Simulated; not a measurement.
# Single-point calculation, with input and output: YAgS2

- system: YAgS2 (P4/mmm, 4 atoms in the cell)
- method: DFT, r2SCAN, plane waves, PAW, no spin polarisation

The structure was built on a prototype by a generator; it need not be a known phase. The geometry comes from this level: r2SCAN. It belongs to a series of runs on one base structure; here: scf.occupations = methfessel_paxton 0.5. Figures and captions count atoms from 1; the log counts them from 0 in places.

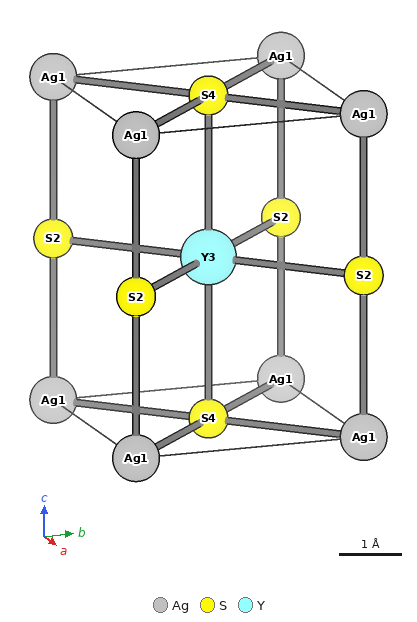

The input geometry (ball-and-stick view of the cell of the calculation, seen slightly off an axis; atoms are numbered from 1 in the order of the input). An atom can appear more than once, as a periodic image.

Input:
```yaml
crystal:
  lattice:
    - [3.938963216, 0.0, 0.0]
    - [0.0, 3.938963216, 0.0]
    - [0.0, 0.0, 5.4340928933]
  atoms:
    - { symbol: Ag, position: [0.0, 0.0, 0.0] }
    - { symbol: S, position: [0.0, 0.0, 0.5] }
    - { symbol: "Y", position: [0.5, 0.5, 0.5] }
    - { symbol: S, position: [0.5, 0.5, 0.0] }
kpoints:
  mp_grid: { grid: [4, 4, 4] }
hamiltonian:
  xc: r2scan
scf:
  occupations: { method: methfessel_paxton, width: 0.5 }
  n_extra_bands: 5
output:
  forces: true
  stress: true
  eigenvalues: true
```

Hardware: 4 threads of Arm Neoverse N1, 112 GiB of memory available, shared host.

Launched with:
```bash
dft run input.yaml --threads 4 --pin off --max-ram 3686MiB --backend cpu --events-out ev --progress --plain --runs-dir out
```

Log:
```
scf.n_extra_bands = 5 over 21 filled bands (N_el = 42.0): the run solves 26 bands
Engine: dft, aarch64-unknown-linux-gnu
Pseudopotentials: kind: paw
Pseudopotential: Ag, paw, valence charge 19, recommended cutoff 500 eV (meta_gga), Ag.paw
Pseudopotential: S, paw, valence charge 6, recommended cutoff 500 eV (meta_gga), S.paw
Pseudopotential: Y, paw, valence charge 11, recommended cutoff 500 eV (meta_gga), Y.paw
Functional definition: r2SCAN
  parameter k0 = 0.174
  parameter k1 = 0.065
  parameter a1 = 4.9479
  exchange = r2scan_x(k0 = k0, k1 = k1, a1 = a1)
  correlation = r2scan_c
Crystal: 4 atoms, lattice volume = 84.312 Å³
Basis set: ecut = 500 eV, 2123 PW (Γ), exchange–correlation on 120×120×160 points (64 copies of the dense FFT grid, shifted against one another)
Bands: 26, of which v1, the nominal top of the filled ones, is band 21 counted from 1 (20 counted from 0)
Symmetry: 16 space group operations
Space group: P4/mmm (ITA 123), of the structure as read, at distance tolerance 4.4e-5 Å
k-points: 18 of 64
Non-local potential: Ag, projectors of the file, l = 0: 3, l = 1: 2, l = 2: 2, l = 3: 1
Non-local potential: S, projectors of the file, l = 0: 2, l = 1: 2, l = 2: 2
Non-local potential: Y, projectors of the file, l = 0: 3, l = 1: 2, l = 2: 2, l = 3: 1
PAW form: soft (Blöchl's): semilocal exchange-correlation on the pseudo side does not see the compensation charge
PAW frozen core: Ag, regenerated for the run's functional (the file was generated under x = pbe(κ = 0.804, μ = 0.2195149727645171), c = pbe(β = 0.06672455060314922))
PAW frozen core: S, regenerated for the run's functional (the file was generated under x = pbe(κ = 0.804, μ = 0.2195149727645171), c = pbe(β = 0.06672455060314922))
PAW frozen core: Y, regenerated for the run's functional (the file was generated under x = pbe(κ = 0.804, μ = 0.2195149727645171), c = pbe(β = 0.06672455060314922))
PAW one-centre angular grid: Ag, 590 points (default); XC on 160 Gauss nodes
PAW one-centre angular grid: S, 302 points (default); XC on 160 Gauss nodes
PAW one-centre angular grid: Y, 590 points (default); XC on 160 Gauss nodes
Initial density: superposition of atomic densities (neutral atoms: chi_scale 0, normalization atom), corrected by the library's trained network
Initial wavefunctions: pseudopotential atomic-orbital guess
Functional: x = r2scan, c = r2scan; τ floored in thin density (d = 2e-4 eV/Å³)
SCF iter   1: F=—  HF=-13281.157848 eV  |F-HF|=—  |Δ(HF+E_count)|=         —  Δρ=8.38e-3  dr2=7.33e-2  dr2_τ=1.68e-2  ethr=1.77e-3  ⟨swp⟩=5.0  Hψ=1757  notcnv=0
preconditioner: auto → Kerker (q_TF=auto, 2.429 Å⁻¹)  [metal: Δε(μ)=0.075 eV  Ē_g=8.409 eV  σ=0.500 eV  W_gap=0.13  n_scr=20 (ndim 8)  ℏωp=20.6 eV  f_vac=0.000  D(μ)=0.67/eV (n_scr^D=2)]
SCF iter   2: F=—  HF=-13281.184516 eV  |F-HF|=—  |Δ(HF+E_count)|=   2.67e-2  S|Δr|=    0.00e0  Δρ=4.61e-3  dr2=2.32e-2  dr2_τ=9.70e-4  ethr=1.75e-4  ⟨swp⟩=2.7  Hψ=850  notcnv=0
SCF iter   3: F=—  HF=-13281.180690 eV  |F-HF|=—  |Δ(HF+E_count)|=   3.83e-3  S|Δr|=    0.00e0  Δρ=1.33e-3  dr2=2.63e-3  dr2_τ=1.68e-4  ethr=5.52e-5  ⟨swp⟩=2.3  Hψ=652  notcnv=0
SCF iter   4: F=—  HF=-13281.180333 eV  |F-HF|=—  |Δ(HF+E_count)|=   3.57e-4  S|Δr|=    0.00e0  Δρ=4.40e-4  dr2=2.94e-4  dr2_τ=8.09e-6  ethr=6.27e-6  ⟨swp⟩=2.2  Hψ=706  notcnv=0
SCF iter   5: F=—  HF=-13281.180295 eV  |F-HF|=—  |Δ(HF+E_count)|=   3.87e-5  S|Δr|=    0.00e0  Δρ=1.17e-4  dr2=4.99e-5  dr2_τ=6.58e-7  ethr=6.99e-7  ⟨swp⟩=2.4  Hψ=724  notcnv=0
SCF iter   6: F=—  HF=-13281.180284 eV  |F-HF|=—  |Δ(HF+E_count)|=   1.06e-5  S|Δr|=    0.00e0  Δρ=5.58e-5  dr2=7.43e-6  dr2_τ=6.68e-8  ethr=1.19e-7  ⟨swp⟩=2.0  Hψ=657  notcnv=0
SCF iter   7: F=—  HF=-13281.180283 eV  |F-HF|=—  |Δ(HF+E_count)|=   1.39e-6  S|Δr|=    0.00e0  Δρ=1.75e-5  dr2=2.88e-7  dr2_τ=2.09e-8  ethr=1.77e-8  ⟨swp⟩=2.0  Hψ=684  notcnv=0
SCF iter   8: F=-13281.180283 eV  HF=-13281.180283 eV  |F-HF|=6.85e-9  |Δ(HF+E_count)|=   1.91e-7  S|Δr|=    0.00e0  Δρ=4.53e-6  dr2=2.08e-8  dr2_τ=1.14e-9  ethr=2.38e-10  ⟨swp⟩=6.5  Hψ=1957  notcnv=0
SCF 1 converged in 8 iterations: F = -13281.180283 eV  dr2 = 2.08e-8
  greatest PAW one-centre occupation: 1.002 electrons in one spin orbital (limit 2), on the Ag atom at site 0 (counted from 0), in its partial waves of l = 1
SCF converged after 8 iterations
Stability not checked: this state was not tested for a lower state beside it, because cold or Methfessel-Paxton smearing, or corrected tetrahedra, fill the levels in a way that the test cannot read (fill_not_monotonic; see scf.lower_state_search)
Free energy (F): -13281.180283 eV
Harris-Foulkes:  -13281.180283 eV  (|F-HF|=6.85e-9)
Internal energy: -13281.181161 eV  (E = F + TS)
E sigma→0 (E₀):  -13281.180502 eV
Entropy (-TS):   0.000879 eV (0.220 meV/atom)
Fermi energy:    10.468879 eV
Step filling:    the computed levels leave a gap of 0.0582 eV = 0.1 smearing widths at the electron count; against every level under it full and every level over it empty, smearing changes F+E_penalty+E_count by -9.422 meV and its σ→0 estimate by -9.642 meV
--- Per-component energies (eV) ---
  E_band       = -458.986542
  E_kinetic    = 1047.051546
  E_local      = -3980.352610  (includes V_loc(G=0)·N_el)
  E_nonlocal   = 189.690968
  E_hartree    = 1704.892474
  E_xc         = -530.858824
  E_vxc        = -674.438282  (∫ρ·V_xc dr)
  E_paw        = -7985.160334  (= ΣΔE_a)
  E_vpaw       = -490.174262  (= ΣTr[D̂ρ^β])
  E_aug_tail   = 0.000067  (compensation charges beyond the density's cutoff)
  E_vtau       = 39.447598  (kinetic-family band-sum trace: ∫τ·v_τ [+ j·A + Jᵃ·Aᵃ] dr)
  E_ewald      = -3725.561650
  E_core_change = -0.882798  (= ΣΔE_core)
  E_smearing   = 0.000879  (= −TS)
  E_closure    = 0.000000  (closes the sum)
  Σ components = -13281.180283   (vs F -13281.180283, Δ=0.00e0)
--- Forces (eV/Å), atoms counted from 1 ---
  atom   1  Ag    -0.00000000     0.00000000     0.00000000
  atom   2  S      0.00000000     0.00000000     0.00000000
  atom   3  Y      0.00000000    -0.00000000    -0.00000000
  atom   4  S     -0.00000000    -0.00000000    -0.00000000
  max |Σ_I F_I| component: 3.27e-29 eV/Å
--- Stress (GPa, compression-positive) ---
       -0.786482       0.000000      -0.000000
        0.000000      -0.786482       0.000000
       -0.000000       0.000000       0.264402
  P = ⅓ Tr σ = -0.4362 GPa (-4.362 kbar)
--- Band table (eV; the first three rows and the last of 18) ---
  k-point 0: bands = ["-83.2192", "-45.9183", "-45.8587", "-45.8587", "-34.5900", "-13.8916", "-13.8916", "-13.8732", "-4.0806", "-2.8606", "5.6405", "6.3336", "6.6120", "6.6120", "6.6454", "6.8029", "7.0927", "7.0927", "8.4339", "8.5180", "8.5180", "9.9313", "11.8217", "12.2808", "12.7566", "12.7566"]
  k-point 1: bands = ["-83.2192", "-45.9183", "-45.8587", "-45.8587", "-34.5899", "-13.8914", "-13.8914", "-13.8863", "-3.9809", "-2.7921", "5.0556", "6.3491", "6.3618", "6.3618", "6.5307", "6.6483", "7.4510", "7.4510", "8.2153", "8.3006", "8.3006", "9.9058", "12.2725", "12.7966", "13.2946", "13.2946"]
  k-point 2: bands = ["-83.2192", "-45.9183", "-45.8587", "-45.8587", "-34.5898", "-13.8993", "-13.8912", "-13.8912", "-3.8774", "-2.7221", "4.7381", "5.8595", "6.2151", "6.2151", "6.3649", "6.6513", "7.8812", "7.8812", "7.9291", "7.9291", "8.3254", "9.8800", "12.2641", "13.3927", "13.9107", "13.9107"]
  k-point 17: bands = ["-83.2192", "-45.9181", "-45.8600", "-45.8600", "-34.5750", "-14.0138", "-14.0138", "-13.8726", "-3.5496", "-2.2528", "4.9460", "5.5068", "5.5068", "6.2790", "6.2790", "6.3140", "7.0069", "7.2260", "7.3330", "7.3330", "8.1903", "12.8156", "12.8156", "13.9730", "14.3269", "14.6077"]
```

Summary:

- outcome: converged
- space group (tolerance 0.01 Å): P4/mmm (123)
- electrons treated: 42
- free energy: −13281.1803 eV
- Fermi energy: 10.469 eV
- band gap: none (metallic)
- pressure: −0.44 GPa
- largest force (length of the vector): under 0.001 eV/Å
- wall time: 3.3 s (CPU time 12 s)
- peak memory: 0.54 GiB

Remarks:

Settings chosen away from the usual ones: scf.occupations = methfessel_paxton 0.5.
